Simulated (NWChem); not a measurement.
# Single-point calculation of AsH3 (part 2 of 4)

Continued. System: AsH3. Method: PW86PBE/6-311+G**/LANL2DZ, UKS, core potentials LANL2DZ, SMD solvent toluene (NWChem 7.3.0). The geometry comes from this level: GFN2-xTB.

Geometry of the input (Å):
```
As -0.0044  0.0055  0.6560
H  1.2165  -0.0297  -0.2079
H  -0.5828  1.0611  -0.2323
H  -0.6294  -1.0369  -0.2157
```

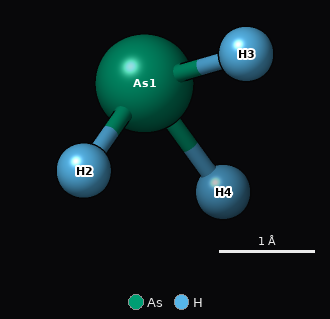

**Figure 1.** The structure as given in the input (ball-and-stick view, seen at a tilt; atoms are numbered from 1 in the order of the input).

Log, continued
```
   convergence    iter        energy       DeltaE   RMS-Dens  Diis-err    time
 ---------------- ----- ----------------- --------- --------- ---------  ------
     COSMO solvation phase
 d= 0,ls=0.0,diis     1     -7.7160336494 -8.57D-04  1.06D-03  7.92D-05     1.4
                                                     2.45D-03  1.07D-04
 CDFT multipliers:
      1        0.0016035027
      iter =    6
 d= 0,ls=0.0,diis     2     -7.7161547034 -1.21D-04  1.28D-06  4.67D-02     1.5
                                                     2.16D-06  1.05D-01
 CDFT multipliers:
      1       -0.4085874847
      iter =    5
 d= 0,ls=0.0,diis     3     -7.7161549190 -2.16D-07  2.29D-04  1.67D-05     1.7
                                                     3.87D-04  1.35D-05
 CDFT multipliers:
      1       -0.4079955989
      iter =    6
 d= 0,ls=0.0,diis     4     -7.7161692058 -1.43D-05  6.31D-05  1.39D-06     1.8
                                                     9.83D-05  1.37D-06
 CDFT multipliers:
      1       -0.4081816466
      iter =    5
 d= 0,ls=0.0,diis     5     -7.7161703584 -1.15D-06  1.53D-05  7.58D-08     1.9
                                                     4.20D-05  8.18D-08
 CDFT multipliers:
      1       -0.4081100018
      iter =    2
 d= 0,ls=0.0,diis     6     -7.7161704283 -6.98D-08  3.55D-06  1.71D-09     2.1
                                                     1.09D-05  1.54D-09
 CDFT multipliers:
      1       -0.4081029990
      iter =    2
 d= 0,ls=0.0,diis     7     -7.7161706498 -2.21D-07  2.54D-07  1.05D-11     2.2
                                                     6.80D-07  1.13D-11
 CDFT multipliers:
      1       -0.4081035247
      iter =    2
 d= 0,ls=0.0,diis     8     -7.7161706526 -2.87D-09  3.44D-08  2.22D-13     2.4
                                                     2.18D-07  1.83D-13
  CDFT final multipliers
      1       -0.4081034064

         Total DFT energy =       -7.716170358336
      One electron energy =      -22.648344488771
           Coulomb energy =       11.504783428181
    Exchange-Corr. energy =       -2.606406247466
 Nuclear repulsion energy =        6.061572133109

             COSMO energy =       -0.027775183388

 Numeric. integr. density =        8.000005987660

     Total iterative time =      2.5s

                                COSMO-SMD solvation results
                                ---------------------------

             internal energy in gas <Psi(g)|H|Psi(g)> =        -7.715176369473
         internal energy in solvent <Psi(s)|H|Psi(s)> =        -7.715022195510
                               delta internal energy  =         0.000154173963 (    0.10 kcal/mol)
   total free energy in solvent <Psi(s)|H+V/2|Psi(s)> =        -7.717588479011
 polarization energy contribution <Psi(s)|V/2|Psi(s)> =        -0.002566283501 (   -1.61 kcal/mol)
    total free energy in solvent including G(SMD-CDS) =        -7.716170358336
                       G(SMD-CDS) energy contribution =         0.001418120674 (    0.89 kcal/mol)
     1 M fixed-concentration free energy of solvation =        -0.000993988863 (   -0.62 kcal/mol)

                    DFT Final Alpha Molecular Orbital Analysis
                    ------------------------------------------

 Vector    1  Occ=1.000000D+00  E=-9.917042D-01
              MO Center=  1.1D-01,  1.8D-01,  3.0D-01, r^2= 1.3D+00
   Bfn.  Coefficient  Atom+Function         Bfn.  Coefficient  Atom+Function
  ----- ------------  ---------------      ----- ------------  ---------------
     2      0.722979  1 As s                  1      0.228624  1 As s
    23     -0.176397  4 H  s                 10      0.105768  2 H  s
    16      0.105719  3 H  s                  5     -0.093279  1 As pz
     9      0.091252  2 H  s                 15      0.091261  3 H  s
     8     -0.087648  1 As pz                 7     -0.041583  1 As py

 Vector    2  Occ=1.000000D+00  E=-7.648534D-01
              MO Center=  1.8D-01,  3.0D-01,  1.4D-01, r^2= 1.9D+00
   Bfn.  Coefficient  Atom+Function         Bfn.  Coefficient  Atom+Function
  ----- ------------  ---------------      ----- ------------  ---------------
     3      0.316954  1 As px                10      0.270747  2 H  s
    16     -0.270851  3 H  s                  4     -0.192131  1 As py
     6      0.142697  1 As px                 9      0.138489  2 H  s
    15     -0.138527  3 H  s                 11      0.132257  2 H  s
    17     -0.132320  3 H  s                  7     -0.086365  1 As py

 Vector    3  Occ=1.000000D+00  E=-7.054176D-01
              MO Center= -4.8D-02, -6.7D-02,  6.9D-01, r^2= 2.0D+00
   Bfn.  Coefficient  Atom+Function         Bfn.  Coefficient  Atom+Function
  ----- ------------  ---------------      ----- ------------  ---------------
     2      0.525180  1 As s                  5      0.296536  1 As pz
     4     -0.245155  1 As py                 8      0.208099  1 As pz
     7     -0.196550  1 As py                10     -0.185969  2 H  s
    16     -0.185883  3 H  s                  3     -0.152754  1 As px
     1      0.126059  1 As s                  6     -0.122078  1 As px

 Vector    4  Occ=1.000000D+00  E=-6.386495D-01
              MO Center=  6.2D-02,  1.2D-01,  7.5D-01, r^2= 2.0D+00
   Bfn.  Coefficient  Atom+Function         Bfn.  Coefficient  Atom+Function
  ----- ------------  ---------------      ----- ------------  ---------------
     7      0.432189  1 As py                 8      0.385458  1 As pz
     4      0.362910  1 As py                 5      0.330820  1 As pz
     6      0.257125  1 As px                 3      0.215516  1 As px
    23      0.209513  4 H  s                 21     -0.082184  4 H  s
    11     -0.031679  2 H  s                 17     -0.031662  3 H  s

 Vector    5  Occ=0.000000D+00  E=-4.312350D-01
              MO Center=  8.9D-02,  1.5D-01,  4.1D-01, r^2= 3.5D+00
   Bfn.  Coefficient  Atom+Function         Bfn.  Coefficient  Atom+Function
  ----- ------------  ---------------      ----- ------------  ---------------
     6      0.950141  1 As px                11     -0.836654  2 H  s
    17      0.836870  3 H  s                  7     -0.576093  1 As py
    10     -0.334629  2 H  s                 16      0.334723  3 H  s
     3      0.325894  1 As px                 4     -0.197569  1 As py
     9     -0.096282  2 H  s                 15      0.096257  3 H  s

 Vector    6  Occ=0.000000D+00  E=-4.008586D-01
              MO Center=  2.0D-01,  3.3D-01,  1.2D-01, r^2= 4.4D+00
   Bfn.  Coefficient  Atom+Function         Bfn.  Coefficient  Atom+Function
  ----- ------------  ---------------      ----- ------------  ---------------
     2      1.151631  1 As s                 11     -1.029503  2 H  s
    17     -1.029279  3 H  s                  8     -0.726080  1 As pz
     7      0.520156  1 As py                 6      0.325368  1 As px
     5     -0.231949  1 As pz                23      0.202080  4 H  s
     4      0.147504  1 As py                 1      0.145790  1 As s

 Vector    7  Occ=0.000000D+00  E=-2.256761D-01
              MO Center=  2.9D-01,  4.7D-01, -1.4D-01, r^2= 5.3D+00
   Bfn.  Coefficient  Atom+Function         Bfn.  Coefficient  Atom+Function
  ----- ------------  ---------------      ----- ------------  ---------------
    11      1.301755  2 H  s                 17     -1.298932  3 H  s
    10     -0.766629  2 H  s                 16      0.762134  3 H  s
     3     -0.317917  1 As px                 4      0.192617  1 As py
     6      0.187126  1 As px                 7     -0.110916  1 As py
     9     -0.051308  2 H  s                 15      0.050750  3 H  s

 Vector    8  Occ=0.000000D+00  E=-2.170438D-01
              MO Center=  2.6D-01,  4.4D-01, -9.6D-03, r^2= 3.9D+00
   Bfn.  Coefficient  Atom+Function         Bfn.  Coefficient  Atom+Function
  ----- ------------  ---------------      ----- ------------  ---------------
    16      0.807121  3 H  s                 10      0.803081  2 H  s
     7     -0.680145  1 As py                17     -0.584514  3 H  s
    11     -0.576831  2 H  s                  6     -0.415971  1 As px
    23     -0.282471  4 H  s                 22     -0.264723  4 H  s
     2      0.219774  1 As s                  8      0.203919  1 As pz

 Vector    9  Occ=0.000000D+00  E=-9.858033D-02
              MO Center=  7.7D-02,  1.5D-01,  1.2D+00, r^2= 3.5D+00
   Bfn.  Coefficient  Atom+Function         Bfn.  Coefficient  Atom+Function
  ----- ------------  ---------------      ----- ------------  ---------------
     8      1.562968  1 As pz                 5     -1.084517  1 As pz
     2     -0.601046  1 As s                 23      0.570709  4 H  s
     7      0.416829  1 As py                22      0.337039  4 H  s
     6      0.234300  1 As px                10      0.198126  2 H  s
    16      0.198078  3 H  s                  4     -0.156043  1 As py

 Vector   10  Occ=0.000000D+00  E=-4.878071D-02
              MO Center= -3.7D-01, -6.0D-01,  4.1D-01, r^2= 3.5D+00
   Bfn.  Coefficient  Atom+Function         Bfn.  Coefficient  Atom+Function
  ----- ------------  ---------------      ----- ------------  ---------------
     4      0.990627  1 As py                 7     -0.895908  1 As py
     3      0.600091  1 As px                 6     -0.543303  1 As px
    23      0.402744  4 H  s                  2     -0.391996  1 As s
    17      0.363756  3 H  s                 11      0.359799  2 H  s
    16     -0.218539  3 H  s                 10     -0.216789  2 H  s

 Vector   11  Occ=0.000000D+00  E= 1.695284D-02
              MO Center=  6.1D-02,  8.6D-02,  5.1D-01, r^2= 4.3D+00
   Bfn.  Coefficient  Atom+Function         Bfn.  Coefficient  Atom+Function
  ----- ------------  ---------------      ----- ------------  ---------------
     6      1.611775  1 As px                11     -1.516316  2 H  s
    17      1.474071  3 H  s                  3     -1.124611  1 As px
     7     -0.948392  1 As py                 4      0.672495  1 As py
    10      0.588059  2 H  s                 16     -0.555834  3 H  s
     9      0.081886  2 H  s                 15     -0.077590  3 H  s

 Vector   12  Occ=0.000000D+00  E= 2.152837D-02
              MO Center= -2.7D-01, -4.2D-01, -1.5D-01, r^2= 3.8D+00
   Bfn.  Coefficient  Atom+Function         Bfn.  Coefficient  Atom+Function
  ----- ------------  ---------------      ----- ------------  ---------------
    23      1.302584  4 H  s                 17     -0.942928  3 H  s
     7      0.930337  1 As py                11     -0.873837  2 H  s
    16      0.701947  3 H  s                  5      0.673794  1 As pz
    10      0.674641  2 H  s                  6      0.518876  1 As px
     2     -0.332032  1 As s                 22      0.329101  4 H  s

 Vector   13  Occ=0.000000D+00  E= 3.142972D-01
              MO Center= -5.9D-01, -9.8D-01, -3.1D-01, r^2= 3.3D+00
   Bfn.  Coefficient  Atom+Function         Bfn.  Coefficient  Atom+Function
  ----- ------------  ---------------      ----- ------------  ---------------
    23      2.194641  4 H  s                 22     -1.455423  4 H  s
     7      0.874108  1 As py                 4     -0.552917  1 As py
     6      0.532322  1 As px                11     -0.453092  2 H  s
    17     -0.451975  3 H  s                  3     -0.334672  1 As px
     5     -0.235287  1 As pz                21     -0.137414  4 H  s

 Vector   14  Occ=0.000000D+00  E= 7.409259D-01
              MO Center=  2.9D-01,  4.8D-01, -1.9D-01, r^2= 1.7D+00
   Bfn.  Coefficient  Atom+Function         Bfn.  Coefficient  Atom+Function
  ----- ------------  ---------------      ----- ------------  ---------------
    18      0.580337  3 H  px                13      0.534118  2 H  py
    14     -0.418679  2 H  pz                20     -0.403115  3 H  pz
    12     -0.206042  2 H  px                 8      0.147387  1 As pz
    10      0.117346  2 H  s                 16      0.117143  3 H  s
     7     -0.085200  1 As py                11     -0.067815  2 H  s

 Vector   15  Occ=0.000000D+00  E= 7.469699D-01
              MO Center=  3.0D-01,  5.0D-01, -2.2D-01, r^2= 1.6D+00
   Bfn.  Coefficient  Atom+Function         Bfn.  Coefficient  Atom+Function
  ----- ------------  ---------------      ----- ------------  ---------------
    19     -0.500615  3 H  py                13      0.485136  2 H  py
    20     -0.412620  3 H  pz                14      0.405503  2 H  pz
    12      0.303621  2 H  px                18     -0.275716  3 H  px
    24     -0.087472  4 H  px                25      0.054719  4 H  py

 Vector   16  Occ=0.000000D+00  E= 8.459304D-01
              MO Center=  2.7D-01,  4.4D-01, -1.6D-01, r^2= 1.9D+00
   Bfn.  Coefficient  Atom+Function         Bfn.  Coefficient  Atom+Function
  ----- ------------  ---------------      ----- ------------  ---------------
    20      0.498593  3 H  pz                14      0.492335  2 H  pz
    13      0.475816  2 H  py                19      0.434102  3 H  py
    22     -0.327485  4 H  s                 18      0.286423  3 H  px
    12      0.236258  2 H  px                23      0.223415  4 H  s
     8     -0.189330  1 As pz                 4     -0.151696  1 As py

 Vector   17  Occ=0.000000D+00  E= 8.562607D-01
              MO Center=  3.0D-01,  4.9D-01, -2.0D-01, r^2= 1.7D+00
   Bfn.  Coefficient  Atom+Function         Bfn.  Coefficient  Atom+Function
  ----- ------------  ---------------      ----- ------------  ---------------
    18      0.632202  3 H  px                13     -0.522083  2 H  py
    14      0.367094  2 H  pz                20     -0.342154  3 H  pz
    12      0.334700  2 H  px                 6     -0.137738  1 As px
    16     -0.114937  3 H  s                 10      0.114340  2 H  s
    11     -0.083642  2 H  s                 17      0.083992  3 H  s

 Vector   18  Occ=0.000000D+00  E= 9.794969D-01
              MO Center=  2.9D-01,  4.7D-01, -1.5D-01, r^2= 2.0D+00
   Bfn.  Coefficient  Atom+Function         Bfn.  Coefficient  Atom+Function
  ----- ------------  ---------------      ----- ------------  ---------------
    12      0.615735  2 H  px                19     -0.559382  3 H  py
     3      0.534820  1 As px                20      0.513800  3 H  pz
    14     -0.502312  2 H  pz                11     -0.348894  2 H  s
    17      0.349082  3 H  s                  4     -0.323936  1 As py
    18      0.235550  3 H  px                 6     -0.086030  1 As px

 Vector   19  Occ=0.000000D+00  E= 1.171625D+00
              MO Center=  7.6D-02,  1.2D-01, -2.0D-01, r^2= 2.3D+00
   Bfn.  Coefficient  Atom+Function         Bfn.  Coefficient  Atom+Function
  ----- ------------  ---------------      ----- ------------  ---------------
    12      0.639698  2 H  px                19      0.566681  3 H  py
     2      0.489020  1 As s                  5     -0.392230  1 As pz
    25      0.386654  4 H  py                11     -0.356063  2 H  s
    17     -0.357312  3 H  s                  4      0.347756  1 As py
    20     -0.349107  3 H  pz                14     -0.335061  2 H  pz

 Vector   20  Occ=0.000000D+00  E= 1.311407D+00
              MO Center= -6.0D-01, -9.8D-01, -1.9D-01, r^2= 7.0D-01
   Bfn.  Coefficient  Atom+Function         Bfn.  Coefficient  Atom+Function
  ----- ------------  ---------------      ----- ------------  ---------------
    24      0.859629  4 H  px                25     -0.529228  4 H  py
    14      0.126314  2 H  pz                20     -0.125783  3 H  pz
    16     -0.123847  3 H  s                  3     -0.119954  1 As px
     6     -0.117846  1 As px                10      0.117412  2 H  s
     4      0.073309  1 As py                 7      0.072081  1 As py

 Vector   21  Occ=0.000000D+00  E= 1.320573D+00
              MO Center= -5.7D-01, -9.4D-01, -1.9D-01, r^2= 8.0D-01
   Bfn.  Coefficient  Atom+Function         Bfn.  Coefficient  Atom+Function
  ----- ------------  ---------------      ----- ------------  ---------------
    26      0.925946  4 H  pz                25     -0.318825  4 H  py
    24     -0.212951  4 H  px                 4      0.172471  1 As py
    18     -0.152655  3 H  px                13     -0.121015  2 H  py
     8     -0.119864  1 As pz                 3      0.107821  1 As px
    12      0.102041  2 H  px                23      0.101610  4 H  s

 Vector   22  Occ=0.000000D+00  E= 1.582063D+00
              MO Center= -2.5D-01, -4.3D-01, -2.4D-01, r^2= 2.0D+00
   Bfn.  Coefficient  Atom+Function         Bfn.  Coefficient  Atom+Function
  ----- ------------  ---------------      ----- ------------  ---------------
    25      0.675840  4 H  py                10     -0.650080  2 H  s
    16     -0.644953  3 H  s                  9      0.607619  2 H  s
    15      0.604157  3 H  s                  2     -0.468455  1 As s
    26      0.457246  4 H  pz                24      0.405808  4 H  px
     5      0.347118  1 As pz                11      0.346774  2 H  s

 Vector   23  Occ=0.000000D+00  E= 1.792290D+00
              MO Center=  3.2D-01,  5.3D-01, -2.5D-01, r^2= 2.1D+00
   Bfn.  Coefficient  Atom+Function         Bfn.  Coefficient  Atom+Function
  ----- ------------  ---------------      ----- ------------  ---------------
    10      1.481952  2 H  s                 16     -1.487844  3 H  s
     9     -1.114072  2 H  s                 15      1.117983  3 H  s
    11     -0.892675  2 H  s                 17      0.894422  3 H  s
     3     -0.304390  1 As px                 6      0.259364  1 As px
     4      0.185107  1 As py                 7     -0.157835  1 As py
```

The NWChem run behind this (4 atoms in its input) took 3.3 s (wall time) on one thread of Intel Xeon Platinum 8275CL (Skylake/Cascade Lake). Launch command: `nwchem ash3.nw > ash3.out`. The host was shared with other jobs.
